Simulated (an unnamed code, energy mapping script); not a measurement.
# VS2 in the CdI2 structure: exchange couplings from total energies

Aim: the exchange couplings of VS2 in the CdI2 structure from the energies of a few collinear orders, and the ordering temperature that they give.

Main program and level: unnamed code; PBE with U = 2.11 eV on V d, ortho-atomic projectors; plane waves, U on orthogonalised atomic orbitals unless named otherwise, collinear spin, no spin–orbit coupling.

### 1. The starting structure

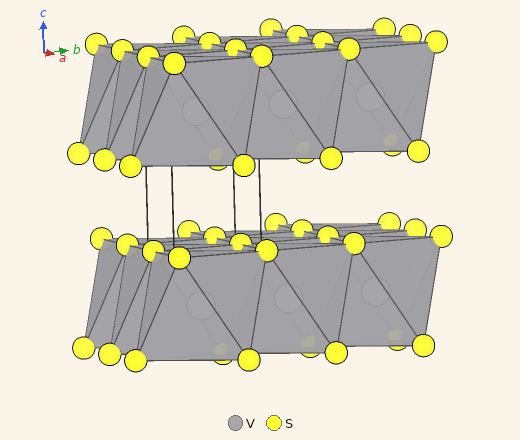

The cell as given, slightly off an axis (vanadium grey, sulfur yellow). 2×2×1 cells are drawn. Some periodic images of atoms are drawn too.

This cell was built for the study (CdI2 prototype, lattice guessed from radii), not taken from an experiment; the compound need not form in this structure.

The cell was relaxed beforehand in the unnamed code under PBEsol with U = 3.2 eV on V d, ortho-atomic projectors, D3(BJ) dispersion, from parallel moments.

A Hubbard U penalises fractional filling of the shell. It raises the cost of virtual hops to the neighbours, so couplings that rest on such hops usually weaken.

### 2. One set of occupation matrices for all orders

A corrected shell can settle in several orbital fillings. One parallel run, with an occupation width a fifth wider than the orders use, therefore is to supply the occupation matrices. All orders start from them.

input.yaml

```yaml
crystal:
  lattice:
    - [3.238869473, 2.7548e-05, 0.0]
    - [-1.619458594, 2.80492947, 0.0]
    - [0.0, 0.0, 5.318783463]
  atoms:
    - { symbol: V, position: [0.0, 0.0, 0.0], spin: 2.0 }
    - { symbol: S, position: [0.333333333, 0.666666667, 0.269072003] }
    - { symbol: S, position: [0.666666667, 0.333333333, 0.730927997] }
magnetization:
  spin_polarized: true
kpoints:
  mp_grid: { grid: [11, 11, 6] }
hamiltonian:
  xc: pbe
  hubbard:
    sites: [{ species: V, l: d, u_eff: 2.11 }]
    projectors: ortho-atomic
scf:
  occupations: { method: fermi_dirac, width: 0.06 }
output:
  eigenvalues: true
```

Run with:

```
$ dft run input.yaml --threads 4 --pin off --max-ram 8192MiB --backend cpu --events-out ev --progress --plain --runs-dir out
```

Numbers of over 12 decimals in the logs are rounded to 6 here.

What it wrote:

```text
Engine: dft, aarch64-unknown-linux-gnu
Pseudopotentials: kind: paw
Pseudopotential: V, paw, valence charge 13, recommended cutoff 420 eV (normal), V.paw
Pseudopotential: S, paw, valence charge 6, recommended cutoff 420 eV (normal), S.paw
Functional definition: PBE
  parameter kappa = 0.804
  parameter beta = 0.066725
  exchange = pbe_x(kappa = kappa, mu = beta*pi^2/3)
  correlation = pbe_c(beta = beta)
Crystal: 3 atoms, lattice volume = 48.320 Å³
Basis set: ecut = 420 eV, 953 PW (Γ)
Bands: 18, of which v1, the nominal top of the filled ones, is band 13 counted from 1 (12 counted from 0)
Symmetry: 12 space group operations
Space group: P-3m1 (ITA 164), of the structure as read, at distance tolerance 3.6e-5 Å
Magnetic group: BNS 164.85 (UNI 1315), of the structure as read, at distance tolerance 3.6e-5 Å
k-points: 84 of 726
Non-local potential: V, projectors of the file, l = 0: 3, l = 1: 2, l = 2: 3, l = 3: 1
Non-local potential: S, projectors of the file, l = 0: 2, l = 1: 2, l = 2: 2
PAW form: soft (Blöchl's): semilocal exchange-correlation on the pseudo side does not see the compensation charge
PAW one-centre angular grid: V, 590 points (default); XC on 64 Gauss nodes
PAW one-centre angular grid: S, 110 points (default); XC on 64 Gauss nodes
Initial density: superposition of atomic densities (chi_scale 0.1, normalization cell, long waves kept (reshape's long-wave potential 0.02 eV rms))
Starting moments: Σ|m| = 2 μB on 1 of 3 sites
Initial wavefunctions: pseudopotential atomic-orbital guess
Functional: x = pbe(κ = 0.804, μ = 0.219515), c = pbe(β = 0.066725)
SCF iter   1: F=—  HF=-4717.012693 eV  |F-HF|=—  |Δ(HF+E_count)|=         —  Δρ=3.71e-2 (↑3.25e-2 ↓3.71e-2)  dr2=3.13e0  dr2_m=3.24e-1  M=1.163 μB ∫|m|=1.971 μB  β_m=0.30  ethr=3.10e-3  ⟨swp⟩=5.1  Hψ=14715  notcnv=0
preconditioner: auto → Kerker (q_TF=auto, 2.445 Å⁻¹)  [metal: Δε(μ)=0.028 eV  Ē_g=8.485 eV  σ=0.060 eV  W_gap=0.12  n_scr=10 (ndim 8)  ℏωp=22.0 eV  f_vac=0.000  D(μ)=1.56/eV (n_scr^D=10)]
spin=Collinear: Kerker preconditioning applied to the charge; magnetization (m = ρ↑ − ρ↓) channel mixes plain (no charge-response kernel on spin).
SCF iter   2: F=—  HF=-4716.918906 eV  |F-HF|=—  |Δ(HF+E_count)|=   9.38e-2  Δρ=3.01e-2 (↑3.01e-2 ↓2.67e-2)  dr2=1.57e0  dr2_m=2.32e-1  M=1.094 μB ∫|m|=1.898 μB  β_m=0.30  ethr=3.10e-3  ⟨swp⟩=1.9  Hψ=4682  notcnv=0  defer=55
SCF iter   3: F=—  HF=-4716.665271 eV  |F-HF|=—  |Δ(HF+E_count)|=   2.54e-1  Δρ=1.85e-2 (↑1.62e-2 ↓1.85e-2)  dr2=2.87e-1  dr2_m=1.17e-1  M=1.082 μB ∫|m|=1.911 μB  β_m=0.30  ethr=3.10e-3  ⟨swp⟩=2.1  Hψ=4895  notcnv=0  defer=55
[...]
SCF iter   9: F=—  HF=-4716.727857 eV  |F-HF|=—  |Δ(HF+E_count)|=   3.69e-3  Δρ=3.75e-3 (↑3.75e-3 ↓3.62e-3)  dr2=8.06e-5  dr2_m=5.98e-3  M=1.040 μB ∫|m|=1.836 μB  β_m=0.58  ethr=2.29e-7  ⟨swp⟩=2.0  Hψ=5230  notcnv=0  defer=74
[...]
SCF iter  16: F=—  HF=-4716.737467 eV  |F-HF|=—  |Δ(HF+E_count)|=   8.88e-7  Δρ=2.73e-5 (↑2.73e-5 ↓5.32e-6)  dr2=3.68e-7  dr2_m=8.25e-8  M=1.032 μB ∫|m|=1.749 μB  β_m=0.89  ethr=1.72e-8  ⟨swp⟩=2.4  Hψ=4931  notcnv=0  defer=72
SCF iter  17: F=-4716.737468 eV  HF=-4716.737468 eV  |F-HF|=5.48e-10  |Δ(HF+E_count)|=   9.58e-7  Δρ=3.58e-6 (↑3.58e-6 ↓2.04e-6)  dr2=1.82e-8  dr2_m=1.34e-9  M=1.031 μB ∫|m|=1.749 μB  ethr=4.00e-10  ⟨swp⟩=3.6  Hψ=10269  notcnv=0
SCF 1 converged in 17 iterations: F = -4716.737468 eV  dr2 = 1.82e-8
[...]
Starting moments: Σ|m| = 2 μB on 1 of 3 sites; this step starts from the density that it was given
[...]
spin=Collinear: Kerker preconditioning applied to the charge; magnetization (m = ρ↑ − ρ↓) channel mixes plain (no charge-response kernel on spin).
[...]
SCF 2 converged in 8 iterations: F = -4716.737468 eV  dr2 = 1.38e-8
an SCF from another whole filling of 1 corrected shell (1 electron), with the run's symmetry operations kept, reached no lower state that the run goes on to. This is no proof of a minimum. Whole fillings of corrected shells: 1 of 1 tried, 0 with no close
SCF converged after 17 iterations
Magnetization: 1.0315 μB (13.0157 up, 11.9843 down)
Absolute magnetization: 1.7486 μB (∫|ρ↑−ρ↓|, with the PAW one-centre terms)
Spin contamination: 0.1631 ħ² per cell (⟨S²⟩ above its minimum at these occupations)
Per-site moments (μB) at R_I (Å): [(1.150833, 0.971340), (-0.142844, 0.971340), (-0.142844, 0.971340)]
Free energy (F): -4716.737468 eV
Harris-Foulkes:  -4716.737468 eV  (|F-HF|=5.48e-10)
Internal energy: -4716.729158 eV  (E = F + TS)
E sigma→0 (E₀):  -4716.733313 eV
Entropy (-TS):   -0.008310 eV (-2.770 meV/atom)
Fermi energy:    10.283170 eV
--- Per-component energies (eV) ---
  E_band       = -198.619868
  E_kinetic    = 551.102326
  E_local      = -1717.075360  (includes V_loc(G=0)·N_el)
  E_nonlocal   = 10.811223
  E_hartree    = 752.180494
  E_xc         = -325.635859
  E_vxc        = -341.584879  (∫ρ·V_xc dr)
  E_hubbard    = 2.133226  (on-site DFT+U / exact-exchange correction)
  E_vhub       = 0.281036  (the Hubbard potential's part of the band-sum identity)
  E_paw        = -2312.773073  (= ΣΔE_a)
  E_vpaw       = -206.517784  (= ΣTr[D̂ρ^β])
  E_aug_tail   = 0.000266  (compensation charges beyond the density's cutoff)
  E_ewald      = -1677.472400
  E_smearing   = -0.008310  (= −TS)
  E_closure    = 0.000000  (closes the sum)
  Σ components = -4716.737468   (vs F -4716.737468, Δ=0.00e0)
--- Band table (eV; the first three rows and the last of 168) ---
  k-point 0 ↑: bands = [... 9 lower, 9.2810, 9.3675, 9.3675, 10.6497, 10.6542, 10.6542, 13.0814, 13.0814, ... 1 higher]
  k-point 1 ↑: bands = [... 9 lower, 8.8766, 9.3604, 9.3604, 10.5458, 10.5458, 10.5902, 13.2388, 13.2388, ... 1 higher]
  k-point 2 ↑: bands = [... 9 lower, 7.8429, 9.3468, 9.3468, 10.3517, 10.3517, 10.5282, 13.5388, 13.5388, ... 1 higher]
  k-point 83 ↓: bands = [... 9 lower, 6.2885, 7.7304, 7.9569, 11.8081, 12.1527, 12.5868, 13.6968, 14.2841, ... 1 higher]
Occupation matrices written to <dir>
```

It took 30 s on 4 threads of Arm Neoverse N1, shared host; peak memory 0.61 GiB.

The column dr2 measures how far the density is from self-consistency, as an energy; F and HF (Harris–Foulkes) agree once it is small.

Read from the output:

- final state: ferromagnetic
- electrons in the corrected shells: 3.778 e
- largest moment: 1.151 μB

### 3. Run 1 (parallel; cell A, 6 atoms)

The parallel order is the zero of energy for this cell and mesh.

input.yaml

```yaml
crystal:
  lattice:
    - [-3.238869473, -2.7548e-05, 0.0]
    - [-4.7715e-05, 5.609886488, 0.0]
    - [1.619458594, -2.80492947, -5.318783463]
  atoms:
    - { symbol: V, position: [0.0, 0.0, 0.0], spin: 2.0 }
    - { symbol: V, position: [0.5, 0.5, 0.0], spin: 2.0 }
    - { symbol: S, position: [0.865463999, 0.198797332, 0.730927997] }
    - { symbol: S, position: [0.365463999, 0.698797332, 0.730927997] }
    - { symbol: S, position: [0.134536001, 0.801202668, 0.269072003] }
    - { symbol: S, position: [0.634536001, 0.301202668, 0.269072003] }
magnetization:
  spin_polarized: true
kpoints:
  mp_grid: { grid: [10, 7, 10] }
hamiltonian:
  xc: pbe
  hubbard:
    sites:
      - { species: V, l: d, u_eff: 2.11 }
      - { site: 0, l: d, u_eff: 2.11, starting_ns: [{ spin: up, occupation_matrix: v1_major }, { spin: down, occupation_matrix: v1_minor }] }
      - { site: 1, l: d, u_eff: 2.11, starting_ns: [{ spin: up, occupation_matrix: v1_major }, { spin: down, occupation_matrix: v1_minor }] }
    projectors: ortho-atomic
    occupation_matrices:
      v1_major:
        matrix:
          - [0.709, 0.0, 0.0, 0.0, 0.0]
          - [0.0, 0.521, 0.0, 0.0, -0.04]
          - [0.0, 0.0, 0.521, -0.04, 0.0]
          - [0.0, 0.0, -0.04, 0.43, 0.0]
          - [0.0, -0.04, 0.0, 0.0, 0.43]
      v1_minor:
        matrix:
          - [0.126, 0.0, 0.0, 0.0, 0.0]
          - [0.0, 0.293, 0.0, 0.0, 0.104]
          - [0.0, 0.0, 0.293, 0.104, 0.0]
          - [0.0, 0.0, 0.104, 0.227, 0.0]
          - [0.0, 0.104, 0.0, 0.0, 0.227]
scf:
  occupations: { method: fermi_dirac, width: 0.05 }
output:
  eigenvalues: true
```

What it wrote:

```text
Warning: crystal.symmetry: narrowed to the stabiliser of the occupation matrices — unitary ops 8 → 4; lowered by the specified shells (site 0, l: d), (site 1, l: d); largest admitted image defect 2.2e-16, smallest excluded 5.3e-6 — at a rounding scale rather than a splitting's, so precision (not physics) most likely lowered the group: (i) a fixed point transcribed at too few decimals — re-emit the block at full precision (to 7 decimals or more, rounded to nearest) from a symmetrised source (a converged report's `n_mat` / `n_mat_spinor`) (of a frozen-density pass: in the run whose state it reads); [rest of the remark cut]
[...]
Crystal: 6 atoms, lattice volume = 96.641 Å³
Basis set: ecut = 420 eV, 1897 PW (Γ)
Bands: 33, of which v1, the nominal top of the filled ones, is band 25 counted from 1 (24 counted from 0)
Symmetry: 4 space group operations
k-points: 352 of 700
[...]
Starting moments: Σ|m| = 4 μB on 2 of 6 sites
[...]
SCF iter   1: F=—  HF=-9434.385155 eV  |F-HF|=—  |Δ(HF+E_count)|=         —  Δρ=4.18e-2 (↑3.45e-2 ↓4.18e-2)  dr2=7.09e0  dr2_m=8.05e-1  M=2.300 μB ∫|m|=3.680 μB  β_m=0.30  ethr=3.10e-3  ⟨swp⟩=6.8  Hψ=98937  notcnv=0
[...]
SCF iter  15: F=—  HF=-9433.471009 eV  |F-HF|=—  |Δ(HF+E_count)|=   8.38e-5  Δρ=3.39e-4 (↑3.39e-4 ↓3.32e-4)  dr2=2.32e-7  dr2_m=9.96e-5  M=2.051 μB ∫|m|=3.531 μB  β_m=0.30  ethr=1.73e-9  ⟨swp⟩=2.5  Hψ=41858  notcnv=0  defer=921
[...]
spin-set hold released at iteration 15 (site moments' squared step at or under half its running peak, from the soft ceiling on): the magnetisation degrees of freedom join the quasi-Newton model from the next iteration; the mixer history was flushed
SCF iter  16: F=—  HF=-9433.471071 eV  |F-HF|=—  |Δ(HF+E_count)|=   6.19e-5  Δρ=3.39e-4 (↑3.39e-4 ↓2.81e-4)  dr2=3.90e-6  dr2_m=8.46e-5  M=2.050 μB ∫|m|=3.526 μB  β_m=0.43  ethr=2.00e-10  ⟨swp⟩=6.7  Hψ=86566  notcnv=0
[...]
SCF iter  22: F=-9433.471334 eV  HF=-9433.471334 eV  |F-HF|=5.73e-9  |Δ(HF+E_count)|=   4.36e-8  Δρ=2.39e-6 (↑2.39e-6 ↓7.84e-7)  dr2=8.30e-9  dr2_m=1.19e-9  M=2.049 μB ∫|m|=3.486 μB  ethr=1.10e-10  ⟨swp⟩=1.0  Hψ=65445  notcnv=0
SCF 1 converged in 22 iterations: F = -9433.471334 eV  dr2 = 8.30e-9
[...]
SCF converged after 22 iterations
Magnetization: 2.0487 μB (26.0244 up, 23.9756 down)
Absolute magnetization: 3.4862 μB (∫|ρ↑−ρ↓|, with the PAW one-centre terms)
[...]
Per-site moments (μB) at R_I (Å): [(1.145744, 0.971340), (1.145744, 0.971340), (-0.143176, 0.971340), (-0.143176, 0.971340), (-0.143176, 0.971340), (-0.143176, 0.971340)]
Free energy (F): -9433.471334 eV
[...]
Internal energy: -9433.460073 eV  (E = F + TS)
E sigma→0 (E₀):  -9433.465703 eV
Entropy (-TS):   -0.011261 eV (-1.877 meV/atom)
Fermi energy:    10.298377 eV
[...]
--- Specified on-site occupations, and those of the state reported ---
  electrons in the specified blocks: 7.5540 specified, 7.5541 found
  site 0 (l=d) ↑: largest change of an orbital's occupation 0.0045; electrons 2.6110 specified, 2.6071 found; spectral distance 0.0036
[...]
site 1 (l=d) ↓: largest change of an orbital's occupation 0.0015; electrons 1.1660 specified, 1.1699 found; spectral distance 0.0019
[...]
--- Band table (eV; the first three rows and the last of 704) ---
  k-point 0 ↑: bands = [... 21 lower, 9.1175, 9.2763, 9.3667, 9.3722, 10.4305, 10.6519, 10.6552, 10.6554, ... 4 higher]
  k-point 1 ↑: bands = [... 21 lower, 9.0866, 9.1291, 9.3639, 9.3695, 10.4305, 10.6126, 10.6128, 10.6247, ... 4 higher]
  k-point 2 ↑: bands = [... 21 lower, 8.8764, 9.1382, 9.3569, 9.3624, 10.4303, 10.5077, 10.5079, 10.5737, ... 4 higher]
  k-point 351 ↓: bands = [... 21 lower, 8.2971, 8.7283, 8.7994, 10.6577, 10.8966, 12.1560, 12.2089, 12.9868, ... 4 higher]
Occupation matrices written to <dir>
```

Wall time 2.6 min (4 threads); peak memory 1.9 GiB; 9.4 min of CPU time.

Spin moment in the sphere by atom:

```
atom  spin moment in the sphere (μB)
  V1                            1.15
  V2                            1.15
  S3                           -0.14
  S4                           -0.14
  S5                           -0.14
  S6                           -0.14
```

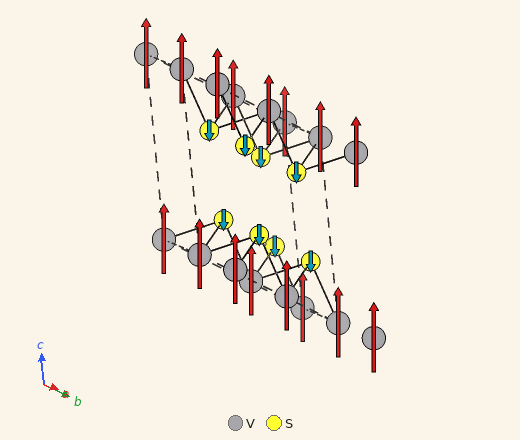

Spin moment in the sphere as arrows, the longest 1.15 μB. Up and down stand for the sign. Arrows give size and sign along the axis of quantisation, drawn up and down the page. Each arrow also spans its atom, so small moments look longer than they are. The two directions have two colours. Bonds to atoms that aren't drawn are left out. 2×1×1 cells are drawn. Some periodic images of atoms are drawn too.

The run ends ferromagnetic.

### 4. Run 2 (compensated +−; cell A, 6 atoms)

This order reverses 4 of the 6 neighbours at 3.24 Å and 2 of the 2 neighbours at 5.32 Å, counted for an average magnetic atom.

Edit input.yaml of step 3 so:

```diff
@@ -7,3 +7,3 @@
     - { symbol: V, position: [0.0, 0.0, 0.0], spin: 2.0 }
-    - { symbol: V, position: [0.5, 0.5, 0.0], spin: 2.0 }
+    - { symbol: V, position: [0.5, 0.5, 0.0], spin: -2.0 }
     - { symbol: S, position: [0.865463999, 0.198797332, 0.730927997] }
@@ -22,3 +22,3 @@
       - { site: 0, l: d, u_eff: 2.11, starting_ns: [{ spin: up, occupation_matrix: v1_major }, { spin: down, occupation_matrix: v1_minor }] }
-      - { site: 1, l: d, u_eff: 2.11, starting_ns: [{ spin: up, occupation_matrix: v1_major }, { spin: down, occupation_matrix: v1_minor }] }
+      - { site: 1, l: d, u_eff: 2.11, starting_ns: [{ spin: up, occupation_matrix: v1_minor }, { spin: down, occupation_matrix: v1_major }] }
     projectors: ortho-atomic
```

What it wrote:

```text
[...]
Crystal: 6 atoms, lattice volume = 96.641 Å³
Basis set: ecut = 420 eV, 1897 PW (Γ)
Bands: 33, of which v1, the nominal top of the filled ones, is band 25 counted from 1 (24 counted from 0)
Symmetry: 2 space group operations
k-points: 352 of 700
[...]
Starting moments: Σ|m| = 4 μB on 2 of 6 sites
[...]
SCF iter   1: F=—  HF=-9434.287237 eV  |F-HF|=—  |Δ(HF+E_count)|=         —  Δρ=3.66e-2 (↑3.66e-2 ↓3.66e-2)  dr2=7.91e0  dr2_m=6.44e-1  M=0.000 μB ∫|m|=3.407 μB  β_m=0.30  ethr=3.10e-3  ⟨swp⟩=6.4  Hψ=49488  notcnv=0  defer=91
[...]
SCF iter  21: F=-9433.406438 eV  HF=-9433.406438 eV  |F-HF|=1.04e-9  |Δ(HF+E_count)|=   1.13e-7  Δρ=6.09e-7 (↑6.09e-7 ↓6.09e-7)  dr2=1.69e-9  dr2_m=7.61e-11  M=0.000 μB ∫|m|=2.937 μB  ethr=4.31e-11  ⟨swp⟩=1.0  Hψ=33195  notcnv=0
SCF 1 converged in 21 iterations: F = -9433.406438 eV  dr2 = 1.69e-9
[...]
SCF converged after 21 iterations
Magnetization: 0.0000 μB (25.0000 up, 25.0000 down)
Absolute magnetization: 2.9370 μB (∫|ρ↑−ρ↓|, with the PAW one-centre terms)
[...]
Per-site moments (μB) at R_I (Å): [(1.119202, 0.971340), (-1.119202, 0.971340), (0.039699, 0.971340), (-0.039699, 0.971340), (0.039699, 0.971340), (-0.039699, 0.971340)]
Free energy (F): -9433.406438 eV
[...]
Internal energy: -9433.385056 eV  (E = F + TS)
E sigma→0 (E₀):  -9433.395747 eV
Entropy (-TS):   -0.021382 eV (-3.564 meV/atom)
Fermi energy:    10.058609 eV
[...]
--- Specified on-site occupations, and those of the state reported ---
  electrons in the specified blocks: 7.5540 specified, 7.5760 found
[...]
--- Band table (eV; the first three rows and the last of 704) ---
  k-point 0 ↑: bands = [... 21 lower, 9.1024, 9.5674, 10.1009, 10.5083, 10.5138, 10.5641, 10.9242, 12.0218, ... 4 higher]
  k-point 1 ↑: bands = [... 21 lower, 9.2523, 9.5694, 9.8477, 10.4660, 10.4663, 10.4741, 11.1052, 12.0394, ... 4 higher]
  k-point 2 ↑: bands = [... 21 lower, 9.1722, 9.3817, 9.5711, 10.3623, 10.3685, 10.4374, 11.3028, 12.0756, ... 4 higher]
  k-point 351 ↓: bands = [... 21 lower, 8.3113, 8.5872, 8.7829, 9.3543, 9.7056, 11.0208, 12.0413, 12.3560, ... 4 higher]
Occupation matrices written to <dir>
```

The job ended after 73 s (4 threads; peak memory 1.8 GiB).

Spin moment in the sphere by atom:

```
atom  spin moment in the sphere (μB)
  V1                            1.12
  V2                           -1.12
  S3                            0.04
  S4                           -0.04
  S5                            0.04
  S6                           -0.04
```

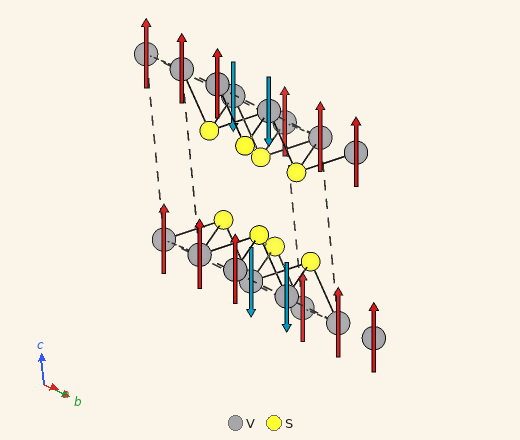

Spin moment in the sphere as arrows, the longest 1.12 μB. Up and down stand for the sign. Arrows give size and sign along the axis of quantisation, drawn up and down the page. The two directions have two colours. Bonds to atoms that aren't drawn are left out. 2×1×1 cells are drawn. Some periodic images of atoms are drawn too.

The run ends antiferromagnetic, 34.98 meV a magnetic atom above the parallel order of its cell (energies taken at zero occupation width, not the printed F).

[end of part 1 of 2]

[Logs and program files are shortened in this print: banners, set-up blocks, solver, clock and traceback lines can be left out without a mark of their own.]

[Logs are printed without paths, hosts, clocks, repeated set-up lines and the standing remarks that a program may print on its own settings, such as how far it seeks lower states.]

[Hosts, paths, dates, database ids (printed as entryN), source tags and the programs' standing remarks are cut or masked in the printed files.]

[Where a cell is said to come from a database of computed structures, the database is the Materials Project.]
